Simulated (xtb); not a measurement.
# GFN0-xTB run of C2H5NSSe (SMILES NC(=S)C[SeH])

Aim: the vertical singlet–triplet gap of C2H5NSSe at GFN0-xTB, from 2 runs. 

The calculation is run with xtb 6.7.1.

18 further runs of the same task are left out: 18 set aside as unsound or not needed.

## (1) The molecule

C2H5NSSe: 10 atoms, total charge 0, spin state singlet. As SMILES, `NC(=S)C[SeH]`. Geometry: a GFN2-xTB relaxation, a rough one for these elements and not checked as a minimum. This is one conformer, not always the lowest.

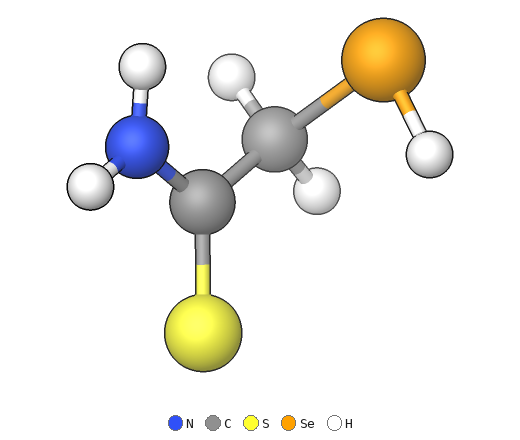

The structure, seen from a chosen angle (nitrogen blue, carbon grey, sulfur yellow, selenium orange, hydrogen white).

## (2) Energy and gradient at GFN0-xTB

.CHRG

```
0
```

.UHF

```
0
```

geom.xyz

```xyz
10

N      0.74282     0.47177     1.24741
C      0.38179    -0.51014     0.40936
S      1.29564    -1.85433     0.19881
C     -0.89923    -0.33075    -0.32522
Se    -0.78663     1.17349    -1.62721
H      0.21948     1.33089     1.30085
H      1.63139     0.40961     1.71649
H     -1.71587    -0.05097     0.34533
H     -1.16220    -1.23154    -0.87786
H      0.29281     0.59197    -2.38796
```

Launch:

```console
$ xtb geom.xyz --grad --gfn 0 > out.txt 2> xtb.err
```

Log:

```text
* xtb version 6.7.1
[...]
          :  # basis functions                  42          :
[...]
          :  # electrons                        30          :
[...]
 Zeroth order Hamiltonian       ...        0 min,  0.000 sec ( 14.631%)
[...]
         ::                     SUMMARY                     ::
         :::::::::::::::::::::::::::::::::::::::::::::::::::::
         :: total energy             -16.413348603368 Eh    ::
         :: gradient norm              0.042708940277 Eh/a0 ::
         :: HOMO-LUMO gap              2.896664969640 eV    ::
         ::.................................................::
         :: H0 energy                -16.477296129172 Eh    ::
         :: repulsion energy           0.157901524049 Eh    ::
         :: electrostat energy        -0.079230311531 Eh    ::
         :: -> Gsolv                   0.000000000000 Eh    ::
         ::    -> Gsasa                0.000000000000 Eh    ::
         ::    -> Gshift               0.000000000000 Eh    ::
         :: dispersion energy         -0.003175860897 Eh    ::
         :: short-range corr.         -0.011547825817 Eh    ::
         :: add. restraining           0.000000000000 Eh    ::
         :: total charge              -0.000000000000 e     ::
         :::::::::::::::::::::::::::::::::::::::::::::::::::::
[...]
        15        2.0000           -0.3993841             -10.8678 (HOMO)
        16                         -0.2929337              -7.9711 (LUMO)
[...]
     #   Z          covCN         q      C6AA      α(0)
     1   7          2.710    -1.171    60.179    11.615
     2   6          2.898     0.410    21.222     7.529
     3  16          1.100    -0.117   143.798    20.284
     4   6          3.842    -0.114    25.354     7.251
     5  34          1.920    -0.245   235.814    26.830
     6   1          0.860     0.433     0.424     1.020
     7   1          0.860     0.433     0.424     1.020
     8   1          0.924     0.123     1.586     1.969
     9   1          0.925     0.094     1.840     2.121
    10   1          0.925     0.154     1.364     1.826
[...]
          | TOTAL ENERGY              -16.413348603368 Eh   |
          | GRADIENT NORM               0.042708940277 Eh/α |
          | HOMO-LUMO GAP               2.896664969640 eV   |
           -------------------------------------------------
[...]
```

Standard error:

```text
normal termination of xtb
```

It took 0.021 s on 1 thread of Arm Neoverse V1, shared host.

## (3) The triplet

coord

```
$coord
      1.403726359895      0.891516093815      2.357263265119  n
      0.721478537121     -0.964024885217      0.773578286377  c
      2.448404756110     -3.504175844677      0.375696450837  s
     -1.699298423047     -0.625026915720     -0.614576730251  c
     -1.486515261414      2.217574709987     -3.074981247252  se
      0.414757089833      2.515017602003      2.458250229219  h
      3.082880302453      0.774050717908      3.243695995659  h
     -3.242524365462     -0.096319340572      0.652579122617  h
     -2.196239702040     -2.327273311522     -1.658914975764  h
      0.553330706552      1.118661173995     -4.512590396561  h
$end
```

Launch:

```console
$ xtb coord --grad --gfn 0 --uhf 2 > out.txt 2> xtb.err
```

Log:

```text
* xtb version 6.7.1
[...]
          :  # basis functions                  42          :
[...]
          :  # electrons                        30          :
[...]
 Zeroth order Hamiltonian       ...        0 min,  0.000 sec ( 14.568%)
[...]
         ::                     SUMMARY                     ::
         :::::::::::::::::::::::::::::::::::::::::::::::::::::
         :: total energy             -16.306935387822 Eh    ::
         :: gradient norm              0.095488801636 Eh/a0 ::
         :: HOMO-LUMO gap              1.462521110026 eV    ::
         ::.................................................::
         :: H0 energy                -16.370882913622 Eh    ::
         :: repulsion energy           0.157901524045 Eh    ::
         :: electrostat energy        -0.079230311531 Eh    ::
         :: -> Gsolv                   0.000000000000 Eh    ::
         ::    -> Gsasa                0.000000000000 Eh    ::
         ::    -> Gshift               0.000000000000 Eh    ::
         :: dispersion energy         -0.003175860897 Eh    ::
         :: short-range corr.         -0.011547825817 Eh    ::
         :: add. restraining           0.000000000000 Eh    ::
         :: total charge              -0.000000000000 e     ::
         :::::::::::::::::::::::::::::::::::::::::::::::::::::
[...]
        16        1.0000           -0.2929337              -7.9711 (HOMO)
        17                         -0.2391870              -6.5086 (LUMO)
[...]
     #   Z          covCN         q      C6AA      α(0)
     1   7          2.710    -1.171    60.179    11.615
     2   6          2.898     0.410    21.222     7.529
     3  16          1.100    -0.117   143.798    20.284
     4   6          3.842    -0.114    25.354     7.251
     5  34          1.920    -0.245   235.814    26.830
     6   1          0.860     0.433     0.424     1.020
     7   1          0.860     0.433     0.424     1.020
     8   1          0.924     0.123     1.586     1.969
     9   1          0.925     0.094     1.840     2.121
    10   1          0.925     0.154     1.364     1.826
[...]
          | TOTAL ENERGY              -16.306935387822 Eh   |
          | GRADIENT NORM               0.095488801636 Eh/α |
          | HOMO-LUMO GAP               1.462521110026 eV   |
           -------------------------------------------------
[...]
```

Standard error:

```text
normal termination of xtb
```

Wall time 0.021 s (1 thread of Arm Neoverse V1, shared host).

## (4) What came out

At GFN0-xTB:

```
                                        quantity         value
                           singlet: total energy  -16.41335 Eh
                          singlet: dipole moment        6.24 D
                            singlet: HOMO energy     -10.87 eV
                            singlet: LUMO energy      -7.97 eV
                          singlet: HOMO–LUMO gap       2.90 eV
                      singlet: dispersion energy  -8.34 kJ/mol
               singlet: largest force on an atom    1.367 eV/Å
         singlet: mean polarisability (D4 model)    81.5 bohr³
                           triplet: total energy  -16.30694 Eh
                          triplet: dipole moment        6.16 D
            triplet: HOMO energy (partly filled)      -7.97 eV
                            triplet: LUMO energy      -6.51 eV
                      triplet: dispersion energy  -8.34 kJ/mol
               triplet: largest force on an atom    2.972 eV/Å
         triplet: mean polarisability (D4 model)    81.5 bohr³
vertical energy of the triplet above the singlet      2.896 eV
```

In words: The method runs without spin polarisation, so open shells lack the exchange term that lowers high spin: such gaps come out too high and can have the wrong sign. The largest force (singlet) is 1.37 eV/Å: the shape isn't a stationary point for this species at this level. At this shape the triplet lies 2.90 eV (279 kJ/mol) above the singlet.
